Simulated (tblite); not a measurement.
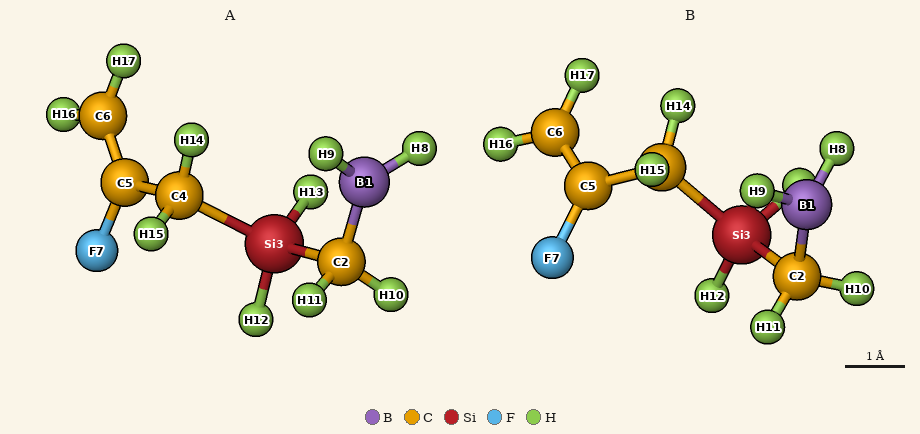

Two geometries of C4H10BFSi, drawn at one scale. One is the start of a relaxation, the other its converged end. The picture is a ball-and-stick view, seen from a free direction.

All numbers below come from tblite, GFN2-xTB geometry optimisation, gas phase. 

Which one is relaxed?

Structure A is the relaxed one. The atom that moves furthest after the best rigid fit is H15 (1.32 Å). By element the largest moves are H 1.32 Å, F 0.88 Å, C 0.64 Å, B 0.56 Å, Si 0.21 Å. Near-neighbour distances that change, for instance: Si3–C4 1.859 → 1.919 Å, B1–C2 1.601 → 1.546 Å, C4–H15 1.132 → 1.092 Å, C2–Si3 1.878 → 1.918 Å. Among the angles between lasting bonds that change: C4–C5–F7 122.4° → 112.5°, C4–C5–C6 120.1° → 128.8°, B1–C2–H10 105.7° → 113.6°. Among other motions, groups turn about Si3–C4 by about 55°, C2–Si3 by about 25°. After 161 geometry steps the energy has fallen by 15.8 kcal/mol. Cost: 1.1 s on 1 thread of Arm Neoverse V1, on a shared host.
